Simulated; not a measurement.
WNH4F5: several calculations on one system

### Relaxation

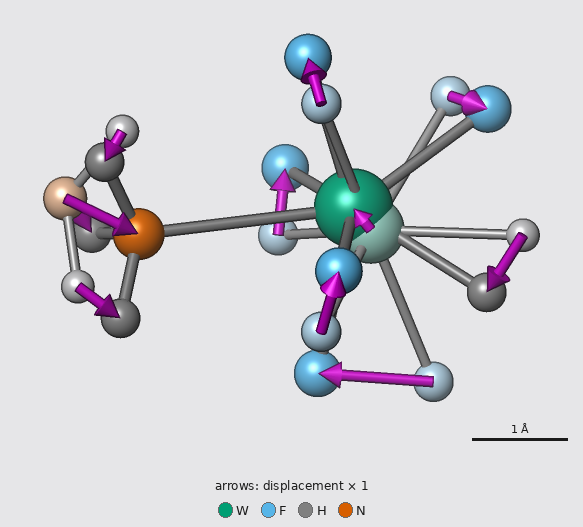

A relaxation of WNH₄F₅. The starting structure is drawn faded, the final one solid; purple arrows show the displacements, at their true length. The two geometries are superimposed by the best rigid fit.

A ball-and-stick model, seen at a tilt.

The run was meant to prepare an end point of a later path (reaction) calculation, from a guessed geometry; whether the relaxed structure still is that end point isn't judged here.

Method: RKS PBE0-D4/def2-SVP.

Input file:
```yaml
crystal:
  periodic: [false, false, false]
  atoms:
    - { symbol: W, position_ang: [-0.052618, -0.029236, -0.055458] }
    - { symbol: F, position_ang: [-0.389478, 0.254508, 1.745729] }
    - { symbol: F, position_ang: [1.726925, -0.397023, -0.470258] }
    - { symbol: F, position_ang: [-0.655852, 1.718364, -0.150677] }
    - { symbol: H, position_ang: [-1.593974, -0.604513, -0.414792] }
    - { symbol: F, position_ang: [-0.034358, -1.812473, 0.453473] }
    - { symbol: F, position_ang: [-0.172997, 0.067278, -1.904989] }
    - { symbol: "N", position_ang: [2.016914, 1.950362, 1.534471] }
    - { symbol: H, position_ang: [2.657541, 1.301205, 1.093591] }
    - { symbol: H, position_ang: [1.619239, 2.616984, 0.883789] }
    - { symbol: H, position_ang: [1.300858, 1.489344, 2.11812] }
basis:
  gaussian: { orbitals: def2-SVP }
hamiltonian:
  xc: pbe0
  dispersion: d4
relax:
  f_tol: 0.03
  max_steps: 50
```

Run as
```bash
dft run input.yaml --threads 4 --pin off --max-ram 5120MiB --backend cpu --events-out ev --progress --plain --runs-dir out
```

Question: What did the optimiser do to the structure, and how much energy did it gain?

Answer: After 12 accepted moves (13 points after the start) the energy has fallen by 1.412 eV. The largest force component goes from 0.72 to 0.011 eV/Å. The line search rejected the trial step at point 6 of the run, counted from 0. The atom that moves furthest after the best rigid fit is F7 (1.23 Å). Largest moves by element: F 1.23 Å, N 0.87 Å, H 0.74 Å, W 0.29 Å. Near-neighbour distances that change, for instance: W1–N8 3.276 → 2.303 Å, W1–H10 3.268 → 2.829 Å, W1–H9 3.230 → 2.823 Å, W1–H11 2.977 → 2.819 Å. New bonds form, among them: W1–N8 (3.28 → 2.30 Å). Bond angles that change, for instance: F4–W1–F6 157.7° → 124.3°, F3–W1–F4 119.1° → 152.0°, F2–W1–H5 95.4° → 125.7°. The run took 47 s on 4 threads of Arm Neoverse V2 (shared host), peak memory 0.41 GiB.

### Relaxation

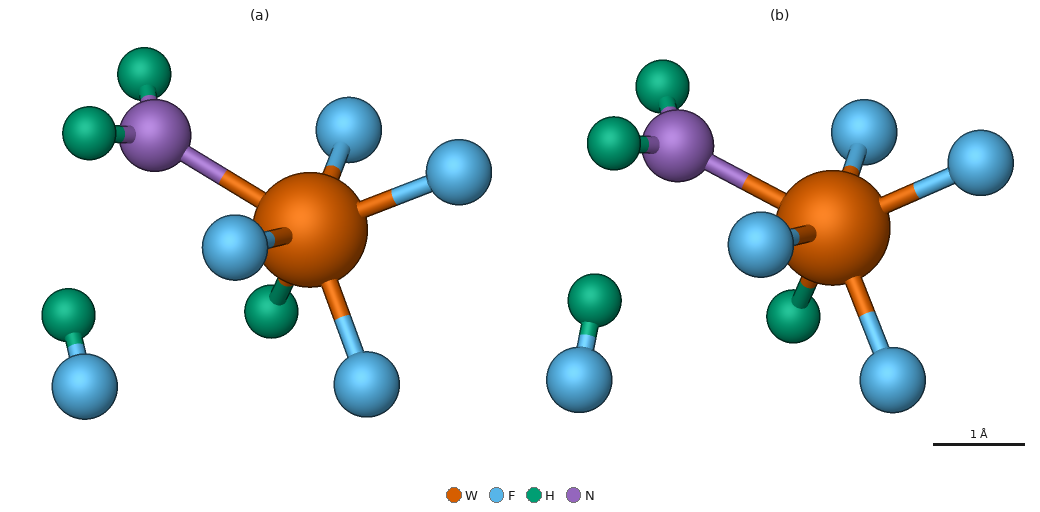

The structure of WNH4F5 before (left) and after (right) a relaxation, at one scale.

The picture is a ball-and-stick view, seen at a tilt.

The run was meant to prepare an end point of a later path (reaction) calculation, from a guessed geometry; whether the relaxed structure still is that end point isn't judged here.

Level of theory: RKS PBE0-D4/def2-SVP.

Input file:
```yaml
crystal:
  periodic: [false, false, false]
  atoms:
    - { symbol: W, position_ang: [0.32119, 0.257309, -0.353178] }
    - { symbol: F, position_ang: [0.463083, -0.268218, 2.646842] }
    - { symbol: F, position_ang: [1.895473, -0.648282, 0.064493] }
    - { symbol: F, position_ang: [-0.506484, 1.840495, -0.897988] }
    - { symbol: H, position_ang: [-0.932131, 0.462639, 0.745086] }
    - { symbol: F, position_ang: [-0.421243, -1.440087, -0.182599] }
    - { symbol: F, position_ang: [0.307364, -0.014746, -2.18976] }
    - { symbol: "N", position_ang: [1.362844, 1.646691, 0.686887] }
    - { symbol: H, position_ang: [2.253572, 1.435967, 1.130317] }
    - { symbol: H, position_ang: [1.133639, 2.636224, 0.645167] }
    - { symbol: H, position_ang: [0.544892, 0.646809, 2.537733] }
basis:
  gaussian: { orbitals: def2-SVP }
hamiltonian:
  xc: pbe0
  dispersion: d4
relax:
  f_tol: 0.03
  max_steps: 50
output:
  orbitals: {}
```

Command:
```bash
dft run input.yaml --threads 4 --pin off --max-ram 5120MiB --backend cpu --events-out ev --progress --plain --runs-dir out
```

Q: Summarise the run.

A: After 12 accepted moves (15 points after the start) the energy has fallen by 0.074 eV. The largest force component goes from 1.2 to 0.018 eV/Å. The line search rejected the trial steps at points 8, 10, 11 of the run, counted from 0. The forces were under the threshold at step 5 (counted from 0), but the run went on from there. The atom that moves furthest after the best rigid fit is F2 (0.36 Å). By element the largest moves are F 0.36 Å, H 0.18 Å, N 0.12 Å, W 0.04 Å. Near-neighbour distances that change, for instance: W1–F2 3.049 → 3.308 Å, W1–N8 2.024 → 1.954 Å, W1–H11 2.926 → 2.856 Å, F2–H11 0.925 → 0.930 Å. Among the angles between lasting bonds that change: F6–W1–N8 141.7° → 139.6°. The run took 52 s on 4 threads of Arm Neoverse V2 (shared host), peak memory 0.41 GiB.

Limits of the set-up: the start holds two separate molecules, 2.3 Å apart at their closest, whose relative position is a soft coordinate.

### Path

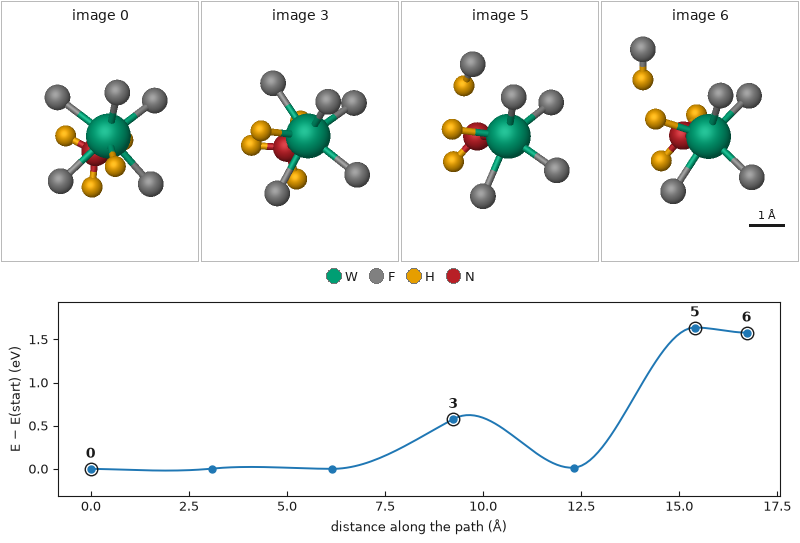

NEB run on WNH$_{4}$F$_{5}$. Images are numbered from 0 (start) to 6 (end). Style: ball-and-stick. Shown from a free direction.

Level of theory: RKS PBE0-D4/def2-SVP. Run with 5 movable images; climbing image; force threshold 0.05 eV/Å; iteration limit 60; starting path through a guess of the saddle point.

### Read off the barrier and say what moves.

The path has more than one stage, and so few images may leave a stage unresolved. Breaking: H–N (1.02 → 2.01 Å), F–W (1.88 → 3.31 Å). Forming: F–H (2.41 → 0.93 Å). Forward barrier 1.64 eV, backward barrier 0.06 eV, with image 5 at the top; the reaction energy is +1.58 eV. The profile has 2 maxima (images 3, 5) with a dip at image 4 (+0.01 eV), so the process runs in steps. The band converged in 49 iterations. The largest component of the band force went from 10 to 0.034 eV/Å. The climbing image converged on the top of the path. Its vibrational analysis gives one imaginary mode (160i cm⁻¹), as a transition state must have.
